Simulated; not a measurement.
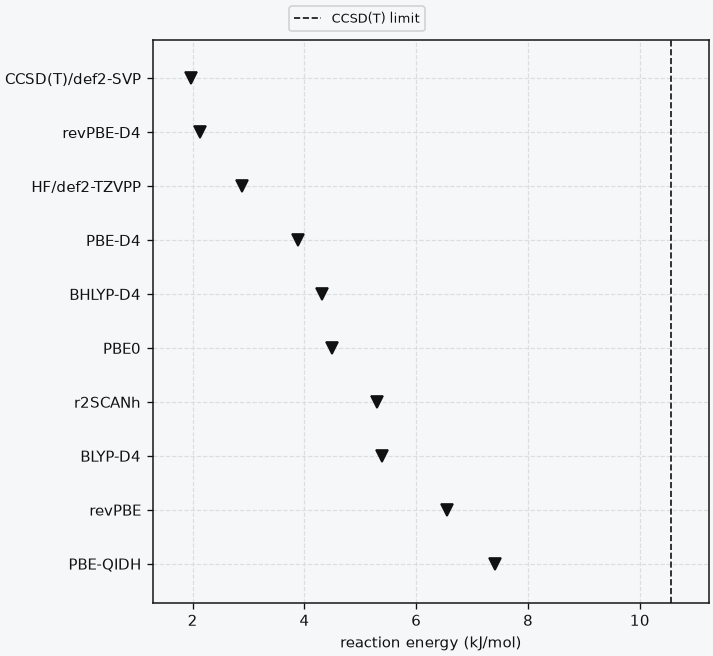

Electronic reaction energy of InBH₃OF (O[B](F)[InH2]) + SiH₄O (O[SiH3]) → BSiH₄O₂F (O[SiH2]B(O)F) + InH₃ ([InH3]) (SMILES in brackets) at several levels (functionals in def2-TZVPP unless a basis is named), isolated molecules at PBE0-D4 triple-zeta geometries, minima by their frequencies, no zero-point or thermal terms. The line is frozen-core CCSD(T) at the basis limit (MP2 extrapolated from triple and quadruple zeta, plus CCSD(T) less MP2 in a smaller set). PBE-QIDH holds a correlation term that converges slowly with the basis, so part of the distance to the limit is basis error. No dispersion term is added to PBE0, r2SCANh, revPBE and PBE-QIDH. The distance of CCSD(T)/def2-SVP to the limit includes basis error. Core potentials past Kr.

> What do zero-point energy and temperature add?

Zero-point change −5.0 kJ/mol; at 298.15 K and 1 bar the CCSD(T) limit plus thermal terms gives an enthalpy of reaction of 6.0 and a free energy of 12.4 kJ/mol (harmonic PBE0-D4 modes, ideal gas).

> Give the values.

| level | kJ/mol | less CCSD(T) limit |
| --- | --- | --- |
| CCSD(T)/def2-SVP | 2.0 | −8.6 |
| revPBE-D4 | 2.1 | −8.4 |
| HF/def2-TZVPP | 2.9 | −7.7 |
| PBE-D4 | 3.9 | −6.7 |
| BHLYP-D4 | 4.3 | −6.2 |
| PBE0 | 4.5 | −6.1 |
| r2SCANh | 5.3 | −5.3 |
| BLYP-D4 | 5.4 | −5.2 |
| revPBE | 6.5 | −4.0 |
| PBE-QIDH | 7.4 | −3.1 |
| CCSD(T) limit | 10.5 | 0.0 |

Note: outer-core shells are correlated without core-valence functions, which makes the correlated values less sure; spin-orbit coupling is left out, and with In it can shift these values; one conformer of each flexible molecule.
